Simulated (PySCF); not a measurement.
**Core-level calculation of C3H9NSi**

The run: core-level calculation of C3H9NSi, SMILES [SiH3]NC1CC1. Method and program: delta-SCF UKS SCAN, def2-TZVP on the ionised atom, pcseg-1 elsewhere, spin-free X2C (PySCF 2.14.0).

Figures and captions count atoms from 1; the log counts them from 0 in places.

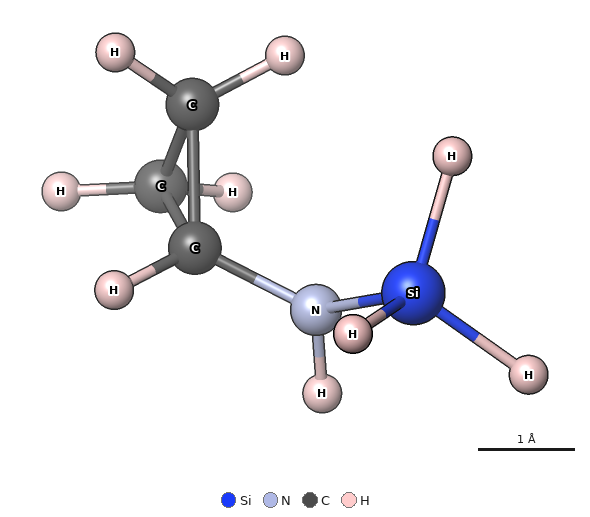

**Figure 1.** The input geometry (ball-and-stick view, seen at a tilt).

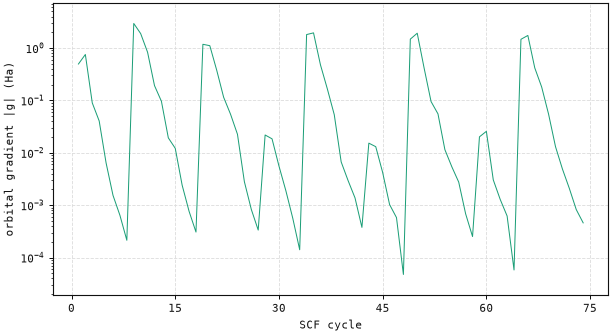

**Figure 2.** Convergence of the self-consistent field: orbital gradient |g| against the SCF cycle. All cycles printed in the log are drawn one after another.

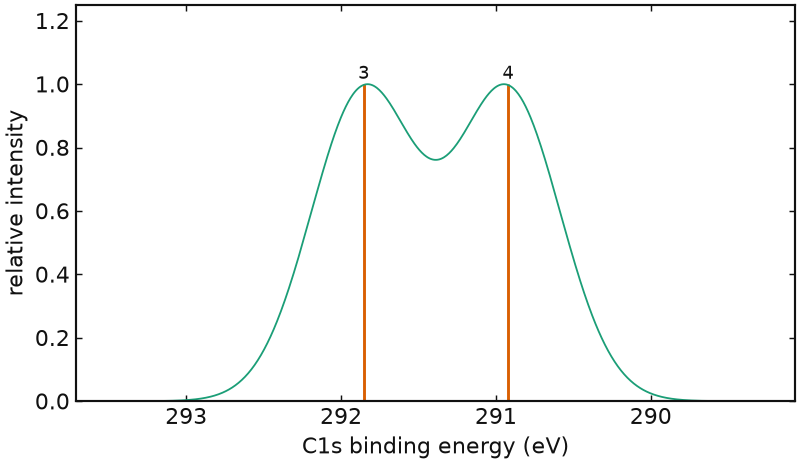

**Figure 3.** C1s binding energies by ΔSCF of the atoms computed, labelled by atom number, with a Gaussian envelope of 0.8 eV full width. They run from 290.92 eV (atom 4) to 291.85 eV (atom 3).

The input that produced these results follows, with the program's output.

Input:
```
{"job": {"kind": "xps", "basis": "def2-TZVP"}, "charge": 0, "multiplicity": 1}
Si     1.969199     0.789138     0.077345
N      0.818273    -0.400923     0.601805
C     -0.555715    -0.100511     0.840602
C     -1.602730    -1.053252     0.342600
C     -1.417247     0.273651    -0.331431
H      3.286228     0.091647    -0.022631
H      1.574208     1.334759    -1.256700
H      2.125736     1.964015     1.000320
H      1.169037    -1.172250     1.160441
H     -0.796771     0.416667     1.782374
H     -2.493545    -1.216659     0.954693
H     -1.239162    -1.935601    -0.190123
H     -0.940440     0.272807    -1.314824
H     -2.174129     1.049080    -0.189751
```

The first line tells a small driver script what to run in PySCF; the rest is the geometry in Å.

Command:
```bash
OMP_NUM_THREADS=1 python <driver script> task.json out
```

What the program printed:
```
ground state, core basis on atom 0 (Si), 138 functions
  cycle   1  E = -464.41725414  |g| = 4.96e-01
  cycle   2  E = -464.33397787  |g| = 7.54e-01
  cycle   3  E = -464.47709278  |g| = 8.97e-02
  cycle   4  E = -464.47883986  |g| = 4.06e-02
  cycle   5  E = -464.47925197  |g| = 6.40e-03
  cycle   6  E = -464.47926256  |g| = 1.54e-03
  cycle   7  E = -464.47926346  |g| = 6.41e-04
  cycle   8  E = -464.47926223  |g| = 2.14e-04
  E(ground) = -464.48000058 Eh
hole in Si 1s of atom 0
  cycle   1  E = -395.53459138  |g| = 2.95e+00
  cycle   2  E = -395.17476844  |g| = 1.89e+00
[... 54 cycles left out ...]
  cycle   1  E = -453.20993531  |g| = 1.47e+00
  cycle   2  E = -452.47947414  |g| = 1.74e+00
  cycle   3  E = -453.68457840  |g| = 4.18e-01
  cycle   4  E = -453.74738149  |g| = 1.80e-01
  cycle   5  E = -453.76142447  |g| = 5.45e-02
  cycle   6  E = -453.76270680  |g| = 1.31e-02
  cycle   7  E = -453.76279466  |g| = 4.91e-03
  cycle   8  E = -453.76281176  |g| = 2.09e-03
  cycle   9  E = -453.76281588  |g| = 8.25e-04
  cycle  10  E = -453.76281658  |g| = 4.60e-04
  E(ion) = -453.80350881 Eh   <S^2> = 0.7684   hole on atom = 1.000   binding energy = 290.923 eV
```

Results in brief:

- outcome: converged
- hardware: 1 CPU thread, shared host
- wall time: 27 s
- peak memory: 0.51 GiB

Hardware used: one thread of Arm Neoverse V2. The machine was shared with other jobs.
